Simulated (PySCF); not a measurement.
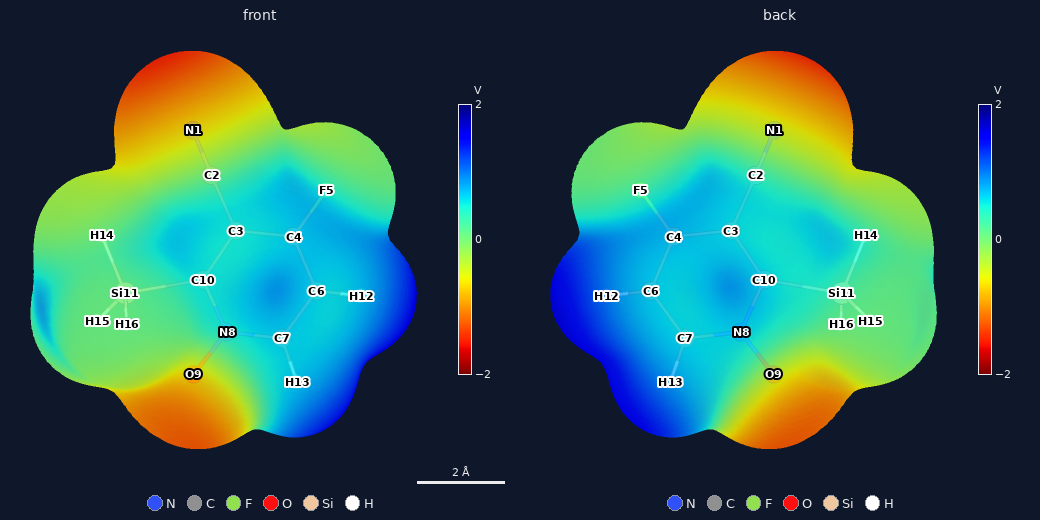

Figure 1: C₆H₅FN₂OSi (SMILES N#Cc1c(F)cc[n+]([O-])c1[SiH3]). The electrostatic potential painted on the density surface at 0.001 e/bohr³, seen from the front and from behind; red is negative and blue positive.

Geometry: GFN2-xTB.

All numbers below come from PBE0/6-31G*, SCF density, gas phase, non-relativistic in PySCF 2.14.0.

```xyz
16

N    -1.7014    3.0552    0.0120
C    -0.9713    2.1740    0.0073
C    -0.0395    1.1069    0.0012
C     1.3380    1.3603   -0.0052
F     1.7988    2.6169   -0.0053
C     2.2318    0.3027   -0.0112
C     1.7437   -0.9852   -0.0110
N     0.4180   -1.2136   -0.0047
O    -0.0698   -2.3815   -0.0044
C    -0.4777   -0.2068    0.0012
Si   -2.1971   -1.0259    0.0087
H     3.2928    0.4906   -0.0160
H     2.3795   -1.8568   -0.0154
H    -3.1278    0.1087    0.0154
H    -2.3193   -1.7661   -1.2364
H    -2.3065   -1.7704    1.2525
```

Q: Describe the electrostatic potential map.

A: The most negative region (about −1.5 V) lies over N1, the most positive (about +1.6 V) over C6, C7, H12 and H13. N1 is a likely acceptor of a hydrogen bond.

Run time: the PBE0/6-31G* NMR shielding run behind this (16 atoms in its input) took 57 s on one thread of Intel Xeon at 2.7 GHz, with a peak memory of 0.89 GiB. The host was shared with other jobs.
